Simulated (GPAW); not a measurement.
**Geometry relaxation, with input and output: GaF (part 1 of 2)**

GaF, computed with C09-vdW/plane waves, scalar-relativistic datasets (GPAW 26.7.0).

The geometry comes from this level: GFN2-xTB.

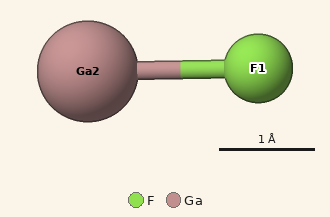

Figure 1. The input geometry (ball-and-stick view, seen at a tilt; atoms are numbered from 1 in the order of the input). Sticks mark near contacts. Bond lengths as drawn: F–Ga 1.80 Å.

### Key numbers

- outcome: converged
- energy relative to the program's reference atoms: 23.5630 eV
- largest force: 0.018 eV/Å
- HOMO: −6.97 eV
- LUMO: −2.25 eV
- dipole moment: 2.76 D
- hardware: 1 thread of Intel Xeon @ 2.50GHz (Skylake/Cascade Lake), 12 GiB of memory available, shared host
- wall time: 4.3 min
- peak memory: 1.4 GiB

### Notes

Settings noted for this run: ecut set to 800 (from 500); smear set to marzari-vanderbilt; width set to 0.05; nbands set to 150%.

### Input (run.py)
```python
from ase.io import read, write
from ase.optimize import FIRE2
from gpaw import GPAW, PW

atoms = read('gs.xyz')
atoms.set_cell([11.0, 11.0, 11.0])
atoms.center()

dft = GPAW(mode=PW(800),
           xc={'name': 'C09-vdW', 'backend': 'libvdwxc'},
           occupations={'name': 'marzari-vanderbilt', 'width': 0.05},
           nbands='150%',
           maxiter=100,
           symmetry='off',
           txt='-')
atoms.calc = dft

opt = FIRE2(atoms, trajectory='gs.traj')
converged = opt.run(fmax=0.05, steps=100)
print('Converged:', converged)
print(f'Final energy = {atoms.get_potential_energy():.5f} eV')
print(f'r(Ga1-F0): {atoms.get_distance(1, 0):.4f} Ang')
write('relaxed.xyz', atoms)
```

### File gs.xyz
```
2

F      0.000000     0.000000     0.000000
Ga     0.000000     0.000000     1.799150
```

Command:
```bash
python run.py
```

### Log
```
__  _  _
 | _ |_)|_||  |
 |__||  | ||/\| - 26.7.0

units:  Angstrom and eV
cores:  1
OpenMP: False

Versions:
  Python: 3.12.14
  ASE:    3.29.0
  Numpy:  2.5.5
  Scipy:  1.18.1
  Libxc:  7.0.0

        _gpaw.cpython-312-x86_64-linux-gnu.so

Input parameters:
  mode=PW(ecut=800.0),
  maxiter=100,
  nbands='150%',
  occupations=Occupations(name='marzari-vanderbilt', width=0.05),
  symmetry=Symmetry(point_group=False, time_reversal=False),
  xc=XC(name='C09-vdW', backend='libvdwxc')

Diagonalizing LCAO Hamiltonian
Converting LCAO to pw mode
        .--------------------------.
       /|                          |
      / |                          |
     /  |                          |
    /   |                          |
   /    |                          |
  /     |                          |
 *      |                          |
 |      |                          |
 |      |         Ga               |
 |      |                          |
 |      |                          |
 |      |         F                |
 |      |                          |
 |      .--------------------------.
 |     /                          /
 |    /                          /
 |   /                          /
 |  /                          /
 | /                          /
 |/                          /
 *--------------------------*

Atoms  # Å, Bohr magnetons
|   | symbol |        x |        y |        z |    initial magnetic moments |
|---|--------|----------|----------|----------|-----------------------------|
| 0 |      F | 5.500000 | 5.500000 | 4.600425 | ( 0.0000,  0.0000,  0.0000) |
| 1 |     Ga | 5.500000 | 5.500000 | 6.399575 | ( 0.0000,  0.0000,  0.0000) |

Unit cell  # Å
| periodic |         x |         y |         z |   lengths |    angles |
|----------|-----------|-----------|-----------|-----------|-----------|
|       no | 11.000000 |  0.000000 |  0.000000 | 11.000000 | 90.000000 |
|       no |  0.000000 | 11.000000 |  0.000000 | 11.000000 | 90.000000 |
|       no |  0.000000 |  0.000000 | 11.000000 | 11.000000 | 90.000000 |

Number of symmetries: 1
Symmetry operations  # r_c * U_cc + t_c -> r_c
|   | kind |            matrix            |
|---|------|------------------------------|
| 0 |  E   |  1, 0, 0,  0, 1, 0,  0, 0, 1 |

BZ-sampling:
  Number of BZ points: 1
  Number of IBZ points: 1

  Monkhorst-Pack size: [1, 1, 1]
  Monkhorst-Pack shift: [0, 0, 0]

K-points  # in reciprocal-cell coordinates
|   |                                coordinates |     weight |
|---|--------------------------------------------|------------|
| 0 | (  0.00000000,   0.00000000,   0.00000000) | 1.00000000 |

Plane wave coefficients: 34158
Cutoff: 800.0 eV

Spin-components: 1 (collinear spins)
Bands:           8
Projectors:      10
Spin-degeneracy: 2
Datatype:        float64

  Storage: CPU
  Wave functions: 4_372_224 bytes (4_372_224 per core)
  Projectors: 11_477_088 bytes (11_477_088 per core)

Parallelization:
  kpt:    1
  domain: 1
  band:   1

Density:
  Valence electrons: 10.0
  Components: 1
  Grid points: [72 72 72]
  Charge: 0.0  # |e|

Potential:
  Grid points: [72 72 72]

species:
  F:
    name:    Fluorine
    Z:       9.0
    valence: 7
    core:    2
    charge:  0.0  # [|e|]
    file:    F.PBE.gz
    compensation charges:
      type: gauss
      rc: 0.20  # [Å]
      lmax: 2
    cutoffs:
      filter: 1.14  # [Å]
      core: 0.74  # [Å]
    projectors
    | kind |    occ | energy [eV] | rcut [Å] |
    |------|--------|-------------|----------|
    |   2s |  2.000 |     -29.898 |    0.635 |
    |   2p |  5.000 |     -11.110 |    0.635 |
    |    s |        |      -2.687 |    0.635 |
    |    p |        |      16.102 |    0.635 |
    |    d |        |       0.000 |    0.635 |

    Using partial waves for F as LCAO basis

  Ga:
    name:    Gallium
    Z:       31.0
    valence: 3
    core:    28
    charge:  0.0  # [|e|]
    file:    Ga.PBE.gz
    compensation charges:
      type: gauss
      rc: 0.37  # [Å]
      lmax: 2
    cutoffs:
      filter: 2.06  # [Å]
      core: 4.17  # [Å]
    projectors
    | kind |    occ | energy [eV] | rcut [Å] |
    |------|--------|-------------|----------|
    |   4s |  2.000 |      -8.945 |    1.164 |
    |   4p |  1.000 |      -2.580 |    1.164 |
    |    s |        |      18.266 |    1.164 |
    |    p |        |      24.631 |    1.164 |
    |    d |        |       0.000 |    1.164 |

    Using partial waves for Ga as LCAO basis

Reference energy: -55598.752314  # eV

eigensolver:
  PPCG
  Converge bands: occupied
  niter=2

density mixing:
  MSR1-Mixer
  Pratt-step length: 0.05
  Maximum mixing coefficient: 0.75
  Old densities: 10
  SVD Regularization: 0.005
  Good broyden scale: 1.0
  Trust region scale: 1.0
  Backstep threshold: 4.0
  History deletion threshold: 6.0
  Fourier metric: weight=20.0, sigma=0.015

occupation numbers:
  Marzari-Vanderbilt:
    width: 0.0500  # eV

poisson solver:
  ecut: 6400.0  # eV

xc functional:
  name: vdW-C09 with libvdwxc
  Mode: serial
  Semilocal: GGA_X_C09X+LDA_C_PW with 2 nearest neighbor stencil
  Corresponding non-local functional: vdW-DF
  Local blocksize: 144 x 144 x 144
  PAW datasets: PBE

Initialization done in: 11.641 s

convergence criteria:
- Maximum [total energy] change in last 3 cyles: 0.0005 eV / valence electron
- Maximum integral of absolute [dens]ity change: 0.0001 electrons / valence electron
- Maximum integral of absolute [eigenst]ate change: 4e-08 eV^2 / valence electron
maximum number of iterations: 100

SCF iterations
|iter     |     time |      energy | eigst |  dens |
|---------|----------|-------------|-------|-------|
|iter:   1| 00:00:12 |   22.362134 | -0.05 |       |
|iter:   2| 00:00:19 |   22.665965 | -1.37 | -0.86 |
|iter:   3| 00:00:25 |   23.538866 | +0.03 | -0.90 |
|iter:   4| 00:00:32 |   23.574858 | -1.44 | -1.21 |
|iter:   5| 00:00:38 |   23.587347 | -2.46 | -1.52 |
|iter:   6| 00:00:45 |   23.587566 | -3.92 | -2.44 |
|iter:   7| 00:00:52 |   23.587548c| -5.00 | -2.84 |
|iter:   8| 00:00:59 |   23.587546c| -6.27 | -3.43 |
|iter:   9| 00:01:06 |   23.587546c| -7.47c| -4.19c|

Converged in 9 steps
SCF loop duration: 54.561 s (6.062 s/step)
Energy contributions relative to reference atoms: (reference = -55598.752314)

Energy contributions:
  Kinetic:          14.985612
  Coulomb:         -14.935731
  Zero:              0.108740
  External:          0.000000
  Xc:               23.428924
  Entropy:           0.000000
  Spinorbit:         0.000000
  ----------------------------
  Free energy:      23.587546
  Extrapolated:     23.587546

dipole moment: (-0.000080, -0.000080, 0.510380)  # |e|*Ang

Fermi level: -4.451
Eigenvalues  # (at kpt = [0.000, 0.000, 0.000])
| band index |      eig [eV] | occ [0-2] |
|------------|---------------|-----------|
|          0 |       -26.953 |     2.000 |
|          1 |       -10.468 |     2.000 |
|          2 |        -8.364 |     2.000 |
|          3 |        -8.364 |     2.000 |
|          4 |        -6.703 |     2.000 |
|          5 |        -1.978 |     0.000 |
|          6 |        -1.978 |     0.000 |
|          7 |        -0.403 |     0.000 |

Gap: 4.725 eV
Transition (v -> c):
  (s=0, k=0, n=4, [0.00, 0.00, 0.00]) -> (s=0, k=0, n=5, [0.00, 0.00, 0.00])
No difference between direct/indirect transitions
vacuum-level: 0.199  # V

Forces  # eV/Ang
|        x |        y |        z |
|----------|----------|----------|
|  0.00000 |  0.00000 | -1.11488 |  # F    0
| -0.00000 | -0.00000 |  1.11370 |  # Ga   1

Force computation time: 0.609  # s
       Step     Time          Energy          fmax
FIRE2:    0 00:01:07       23.587546        1.114879
        .--------------------------.
       /|                          |
      / |                          |
     /  |                          |
    /   |                          |
   /    |                          |
  /     |                          |
 *      |                          |
 |      |                          |
 |      |         Ga               |
 |      |                          |
 |      |                          |
 |      |         F                |
 |      |                          |
 |      .--------------------------.
 |     /                          /
 |    /                          /
 |   /                          /
 |  /                          /
 | /                          /
 |/                          /
 *--------------------------*

Atoms  # Å, Bohr magnetons
|   | symbol |        x |        y |        z |    initial magnetic moments |
|---|--------|----------|----------|----------|-----------------------------|
| 0 |      F | 5.500000 | 5.500000 | 4.589276 | ( 0.0000,  0.0000,  0.0000) |
| 1 |     Ga | 5.500000 | 5.500000 | 6.410712 | ( 0.0000,  0.0000,  0.0000) |

Unit cell  # Å
| periodic |         x |         y |         z |   lengths |    angles |
|----------|-----------|-----------|-----------|-----------|-----------|
|       no | 11.000000 |  0.000000 |  0.000000 | 11.000000 | 90.000000 |
|       no |  0.000000 | 11.000000 |  0.000000 | 11.000000 | 90.000000 |
|       no |  0.000000 |  0.000000 | 11.000000 | 11.000000 | 90.000000 |

Initialization done in: 6.417 s

convergence criteria:
- Maximum [total energy] change in last 3 cyles: 0.0005 eV / valence electron
- Maximum integral of absolute [dens]ity change: 0.0001 electrons / valence electron
- Maximum integral of absolute [eigenst]ate change: 4e-08 eV^2 / valence electron
maximum number of iterations: 100

SCF iterations
|iter     |     time |      energy | eigst |  dens |
|---------|----------|-------------|-------|-------|
|iter:   1| 00:01:14 |   23.563763 | -2.10 |       |
|iter:   2| 00:01:20 |   23.565071 | -3.98 | -2.18 |
|iter:   3| 00:01:27 |   23.568383c| -2.64 | -2.24 |
|iter:   4| 00:01:34 |   23.569093c| -4.09 | -2.54 |
|iter:   5| 00:01:41 |   23.569293c| -4.18 | -2.87 |
|iter:   6| 00:01:50 |   23.569299c| -5.42 | -3.25 |
|iter:   7| 00:01:57 |   23.569299c| -6.40 | -3.60 |
|iter:   8| 00:02:04 |   23.569299c| -7.32 | -4.18c|
|iter:   9| 00:02:10 |   23.569299c| -7.84c| -4.80c|

Converged in 9 steps
SCF loop duration: 56.973 s (6.330 s/step)
Energy contributions relative to reference atoms: (reference = -55598.752314)

Energy contributions:
  Kinetic:          13.277523
  Coulomb:         -13.465659
  Zero:              0.104247
  External:          0.000000
  Xc:               23.653188
  Entropy:           0.000000
  Spinorbit:         0.000000
  ----------------------------
  Free energy:      23.569299
  Extrapolated:     23.569299

dipole moment: (-0.000071, -0.000071, 0.540987)  # |e|*Ang

Fermi level: -4.451
Eigenvalues  # (at kpt = [0.000, 0.000, 0.000])
| band index |      eig [eV] | occ [0-2] |
|------------|---------------|-----------|
|          0 |       -26.816 |     2.000 |
|          1 |       -10.383 |     2.000 |
|          2 |        -8.245 |     2.000 |
|          3 |        -8.245 |     2.000 |
|          4 |        -6.737 |     2.000 |
|          5 |        -2.014 |     0.000 |
|          6 |        -2.014 |     0.000 |
|          7 |        -0.430 |     0.000 |

Gap: 4.723 eV
Transition (v -> c):
  (s=0, k=0, n=4, [0.00, 0.00, 0.00]) -> (s=0, k=0, n=5, [0.00, 0.00, 0.00])
No difference between direct/indirect transitions
vacuum-level: 0.198  # V

Forces  # eV/Ang
|        x |        y |        z |
|----------|----------|----------|
| -0.00000 | -0.00000 | -0.53771 |  # F    0
|  0.00000 |  0.00000 |  0.53767 |  # Ga   1
```
